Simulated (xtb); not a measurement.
**C2H6ClGa (SMILES C[CH2][GaH][Cl]): GFN2-xTB**

What is the vertical ionisation energy of C2H6ClGa at GFN2-xTB? 

Program for the calculation: xtb 6.7.1.

13 further runs of the same task are left out: 13 set aside as unsound or not needed.

## (1) The structure to begin with

C2H6ClGa: 10 atoms, total charge 0, spin state singlet. SMILES: `C[CH2][GaH][Cl]`. The coordinates come from a PBE0-D4/def2-TZVP relaxation. This is one conformer, not always the lowest.

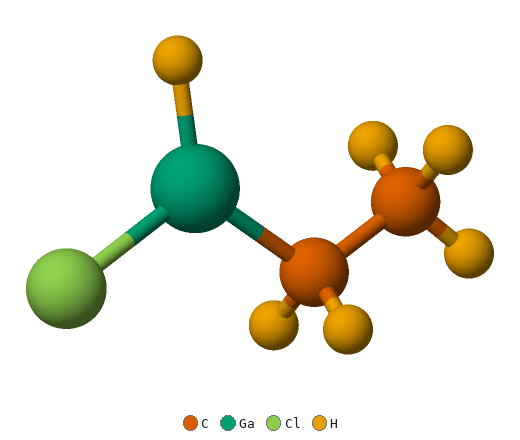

Viewed from a chosen angle; carbon orange, gallium teal, chlorine green, hydrogen amber.

## (2) Energy and gradient at GFN2-xTB

The input, struc.xyz:

```xyz
10

C      0.00640000     0.81690000     1.13380000
C     -0.56590000    -0.19910000     0.15310000
Ga     0.59790000    -0.65300000    -1.36040000
Cl    -0.22330000    -2.07930000    -2.76260000
H     -0.69260000     1.02350000     1.94920000
H      0.22760000     1.77110000     0.64870000
H      0.93680000     0.46550000     1.58720000
H     -1.51120000     0.15000000    -0.27580000
H     -0.80810000    -1.14260000     0.65380000
H      2.03250000    -0.15300000    -1.72700000
```

On the command line:

```
$ xtb struc.xyz --grad -c 0 --gfn 2 | tee out.txt
```

Log:

```text
* xtb version 6.7.1
[...]
          :  # basis functions                  34          :
[...]
          :  # electrons                        24          :
[...]
          :  Hamiltonian                  GFN2-xTB          :
[...]
          :  net charge                          0          :
          :  unpaired electrons                  0          :
[...]
   *** convergence criteria satisfied after 13 iterations ***
[...]
         ::                     SUMMARY                     ::
         :::::::::::::::::::::::::::::::::::::::::::::::::::::
         :: total energy             -13.125010426575 Eh    ::
         :: gradient norm              0.037810242522 Eh/a0 ::
         :: HOMO-LUMO gap              4.573927449100 eV    ::
         ::.................................................::
         :: SCC energy               -13.234623410062 Eh    ::
         :: -> isotropic ES            0.017142975159 Eh    ::
         :: -> anisotropic ES          0.001525357315 Eh    ::
         :: -> anisotropic XC          0.003691326819 Eh    ::
         :: -> dispersion             -0.005186439292 Eh    ::
         :: repulsion energy           0.109612983488 Eh    ::
         :: add. restraining           0.000000000000 Eh    ::
         :: total charge              -0.000000000000 e     ::
         :::::::::::::::::::::::::::::::::::::::::::::::::::::
[...]
        12        2.0000           -0.4056023             -11.0370 (HOMO)
        13                         -0.2375136              -6.4631 (LUMO)
[...]
     #   Z          covCN         q      C6AA      α(0)
     1   6          3.769    -0.094    22.324     6.733
     2   6          3.688    -0.095    22.526     6.793
     3  31          2.580     0.107   216.028    32.961
     4  17          0.790    -0.167   104.250    15.619
     5   1          0.924     0.044     2.393     2.419
     6   1          0.924     0.053     2.288     2.366
     7   1          0.924     0.053     2.285     2.364
     8   1          0.924     0.071     2.071     2.250
     9   1          0.924     0.071     2.074     2.252
    10   1          0.902    -0.043     3.925     3.100
[...]
molecular dipole:
                 x           y           z       tot (Debye)
 q only:       -0.126       0.603       0.944
   full:       -0.040       0.750       1.089       3.363
molecular quadrupole (traceless):
[...]
          | TOTAL ENERGY              -13.125010426575 Eh   |
          | GRADIENT NORM               0.037810242522 Eh/α |
          | HOMO-LUMO GAP               4.573927449100 eV   |
           -------------------------------------------------
[...]
```

Standard error:

```text
normal termination of xtb
```

Wall time 0.026 s (1 thread of Arm Neoverse V1, shared host).

## (3) The doublet cation

The input, detailed.inp:

```
$chrg 1
$spin 1
$end
```

The input, struc.tmol:

```
$coord
      0.012094247198      1.543717271207      2.142571480101  c
     -1.069396013926     -0.376244471413      0.289317069680  c
      1.129867249914     -1.233991159381     -2.570783419941  ga
     -0.421975843629     -3.929307530934     -5.220557391891  cl
     -1.308824313916      1.934134688554      3.683454162121  h
      0.430101665965      3.346893939325      1.225865337045  h
      1.770295433549      0.879667511013      2.999373305006  h
     -2.855754119534      0.283458918694     -0.521186465172  h
     -1.527087681310     -2.159201069997      1.235502940280  h
      3.840868348302     -0.289128097068     -3.263557017229  h
$end
```

On the command line:

```
$ xtb struc.tmol --input detailed.inp --json --grad -P 1 | tee xtb.out
```

Log:

```text
* xtb version 6.7.1
[...]
          :  # basis functions                  34          :
[...]
          :  # electrons                        23          :
[...]
          :  Hamiltonian                  GFN2-xTB          :
[...]
          :  net charge                          1          :
          :  unpaired electrons                  1          :
[...]
   *** convergence criteria satisfied after 21 iterations ***
[...]
         ::                     SUMMARY                     ::
         :::::::::::::::::::::::::::::::::::::::::::::::::::::
         :: total energy             -12.619707286972 Eh    ::
         :: gradient norm              0.079742817524 Eh/a0 ::
         :: HOMO-LUMO gap              4.732469925795 eV    ::
         ::.................................................::
         :: SCC energy               -12.729320270457 Eh    ::
         :: -> isotropic ES            0.112020619744 Eh    ::
         :: -> anisotropic ES         -0.014313477417 Eh    ::
         :: -> anisotropic XC          0.002493998880 Eh    ::
         :: -> dispersion             -0.004310822396 Eh    ::
         :: repulsion energy           0.109612983485 Eh    ::
         :: add. restraining           0.000000000000 Eh    ::
         :: total charge               1.000000000000 e     ::
         :::::::::::::::::::::::::::::::::::::::::::::::::::::
[...]
        12        1.0019           -0.6045226             -16.4499 (HOMO)
        13                         -0.4306075             -11.7174 (LUMO)
[...]
     #   Z          covCN         q      C6AA      α(0)
     1   6          3.769    -0.120    22.833     6.810
     2   6          3.688    -0.055    21.765     6.677
     3  31          2.580     0.255   212.283    32.674
     4  17          0.790     0.066    97.119    15.075
     5   1          0.924     0.170     1.262     1.757
     6   1          0.924     0.128     1.554     1.949
     7   1          0.924     0.128     1.553     1.949
     8   1          0.924     0.154     1.363     1.826
     9   1          0.924     0.154     1.363     1.826
    10   1          0.902     0.121     1.610     1.985
[...]
molecular dipole:
                 x           y           z       tot (Debye)
 q only:        0.163      -0.192      -0.387
   full:        0.232      -0.277      -0.557       1.687
molecular quadrupole (traceless):
[...]
          | TOTAL ENERGY              -12.619707286972 Eh   |
          | GRADIENT NORM               0.079742817524 Eh/α |
          | HOMO-LUMO GAP               4.732469925795 eV   |
           -------------------------------------------------
[...]
```

Standard error:

```text
normal termination of xtb
```

Run time: 0.03 s. Hardware: 1 thread of Arm Neoverse V1, shared host.

## (4) Results

At GFN2-xTB:

| quantity | value |
| --- | --- |
| singlet C2H6ClGa: total energy | -13.12501 Eh |
| singlet C2H6ClGa: dipole moment | 3.36 D |
| singlet C2H6ClGa: HOMO energy | -11.04 eV |
| singlet C2H6ClGa: LUMO energy | -6.46 eV |
| singlet C2H6ClGa: HOMO–LUMO gap | 4.57 eV |
| singlet C2H6ClGa: dispersion energy | -13.62 kJ/mol |
| singlet C2H6ClGa: largest force on an atom | 1.558 eV/Å |
| singlet C2H6ClGa: mean polarisability (D4 model) | 76.9 bohr³ |
| doublet cation: total energy | -12.61971 Eh |
| doublet cation: HOMO energy (partly filled) | -16.45 eV |
| doublet cation: LUMO energy | -11.72 eV |
| doublet cation: dispersion energy | -11.32 kJ/mol |
| doublet cation: largest force on an atom | 2.969 eV/Å |
| doublet cation: mean polarisability (D4 model) | 72.5 bohr³ |
| vertical ionisation energy (to the doublet cation) | 13.750 eV |

In words: Removing an electron at fixed nuclei costs 13.75 eV (317 kcal/mol). The largest force (singlet C2H6ClGa) is 1.56 eV/Å: the shape isn't a stationary point for this species at this level. xTB total energies overstate such differences by several eV unless an empirical shift is taken off; none is applied here. Mulliken charges (singlet C2H6ClGa) run from -0.17 on Cl4 to +0.11 on Ga3. Mulliken charges (doublet cation) run from -0.12 on C1 to +0.25 on Ga3.
